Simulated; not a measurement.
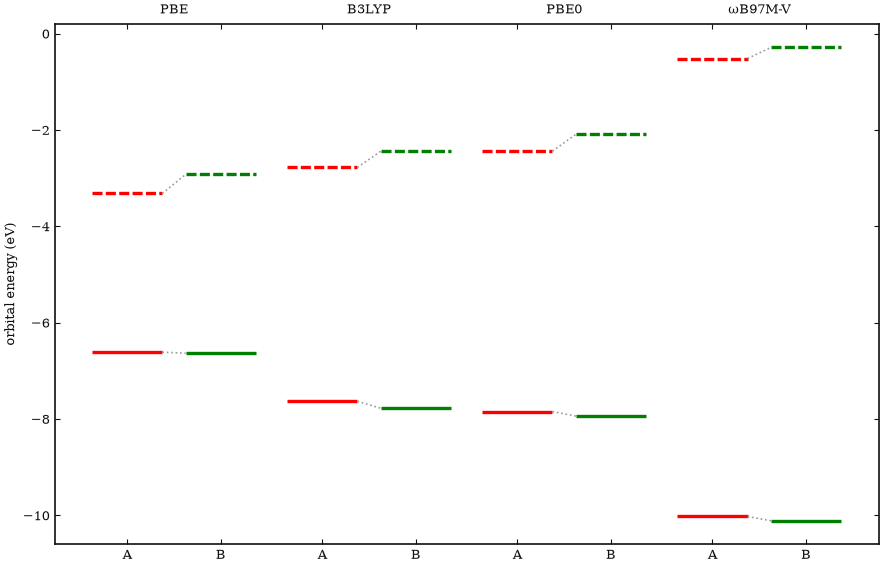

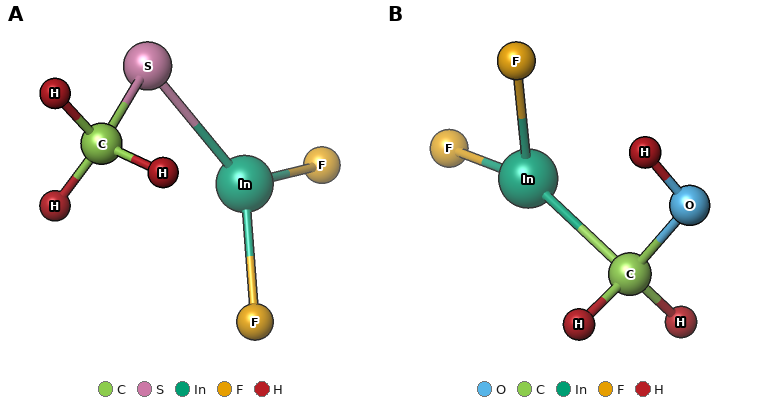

One change: A, CH₃F₂InS (SMILES C[S][In]([F])[F]), becomes B, CH₃F₂InO (SMILES O[CH2][In]([F])[F]). CH₃S (bound through S) on In is replaced by CH₃O (bound through C). HOMO (solid) and LUMO (dashed) computed in def2-TZVPP at PBE0-D4/def2-TZVP geometries, both minima by their frequencies, gas phase.

### What does the change do to HOMO and LUMO?

PBE: the HOMO falls by 0.02 eV, the LUMO rises by 0.40 eV, and the separation goes from 3.29 to 3.71 eV. B3LYP: the HOMO falls by 0.15 eV, the LUMO rises by 0.34 eV, and the separation goes from 4.85 to 5.34 eV. PBE0: the HOMO falls by 0.10 eV, the LUMO rises by 0.35 eV, and the separation goes from 5.41 to 5.85 eV. ωB97M-V: the HOMO falls by 0.09 eV, the LUMO rises by 0.23 eV, and the separation goes from 9.51 to 9.83 eV.

### Do the functionals agree on the effect?

They agree on the direction for both levels; the HOMO shift lies between −0.15 and −0.02 eV and the LUMO shift between 0.23 and 0.40 eV, while the separations themselves differ by up to 6.2 eV between functionals.

Caveats: core potentials past krypton; spin-orbit coupling is left out, and with In it can shift these values; one conformer of each flexible molecule.
